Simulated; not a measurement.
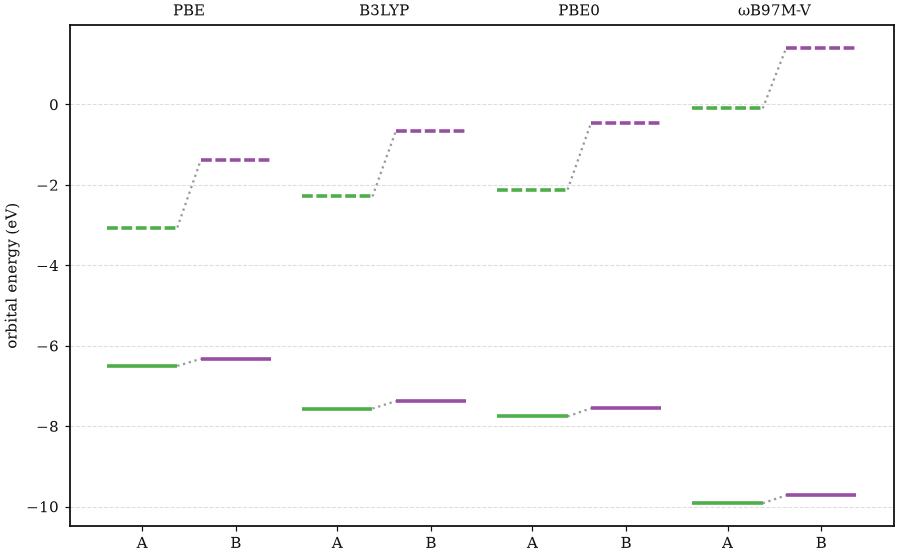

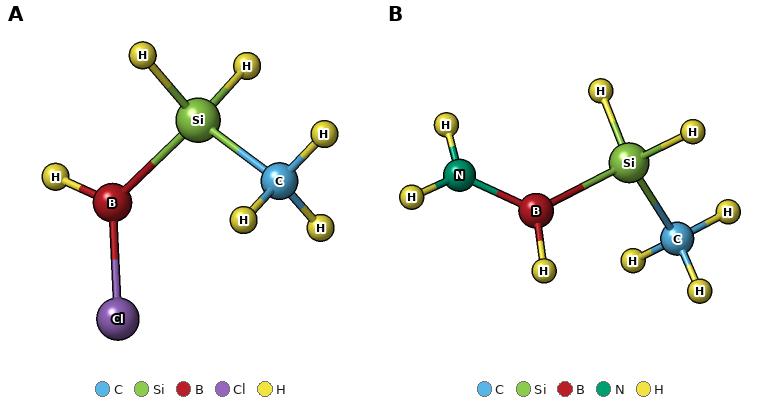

One change: A, CH₆BClSi (SMILES C[SiH2]BCl), becomes B, CH₈BNSi (SMILES C[SiH2]BN). Cl on B is replaced by NH₂. HOMO (solid) and LUMO (dashed) computed in def2-TZVPP at PBE0-D4/def2-TZVP geometries, both minima by their frequencies, gas phase. Empty levels above zero depend strongly on the basis.

What does the change do to HOMO and LUMO?

Answer. PBE: the HOMO rises by 0.18 eV, the LUMO rises by 1.68 eV, and the separation goes from 3.44 to 4.94 eV. B3LYP: the HOMO rises by 0.18 eV, the LUMO rises by 1.63 eV, and the separation goes from 5.28 to 6.72 eV. PBE0: the HOMO rises by 0.20 eV, the LUMO rises by 1.66 eV, and the separation goes from 5.64 to 7.10 eV. ωB97M-V: the HOMO rises by 0.20 eV, the LUMO rises by 1.50 eV, and the separation goes from 9.82 to 11.12 eV.

Do the functionals agree on the effect?

Answer. They agree on the direction for both levels; the HOMO shift lies between 0.18 and 0.20 eV and the LUMO shift between 1.50 and 1.68 eV, while the separations themselves differ by up to 6.4 eV between functionals.

Known limits of this run: one conformer of each flexible molecule.
